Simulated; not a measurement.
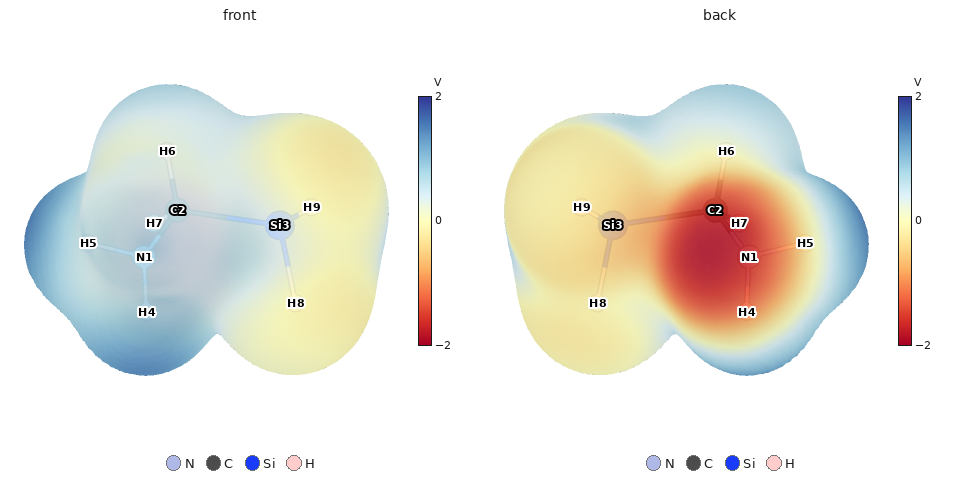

Figure. CH$_{6}$NSi (doublet). The electrostatic potential painted on the density surface at 0.002 e/bohr³, seen from the front and from behind; red is negative and blue positive.

Not at a stationary point (largest force 1.1 eV/Å).

These are results of SCF HSE06, Gaussian basis, not measurements.

```xyz
9

N    -1.0331    0.5063   -0.4205
C    -0.2502   -0.1945    0.5896
Si    1.5590   -0.1887    0.1127
H    -1.0553   -0.0843   -1.2838
H    -2.0185    0.5620   -0.0751
H    -0.3569    0.3202    1.5681
H    -0.6021   -1.2442    0.6913
H     1.7277   -0.8762   -1.1762
H     2.0293    1.1994   -0.0061
```

> Where is the surface potential most negative and most positive?

The most negative region (about −1.8 V) lies over N1, the most positive (about +1.4 V) over H4 and H5. N1 is a likely acceptor of a hydrogen bond.

Cost: the run behind this (9 atoms in its input) took 4.2 s of wall time on one thread of AMD EPYC 7R43 (Zen 3). The host was shared, so the time is rough. The program was a development build.
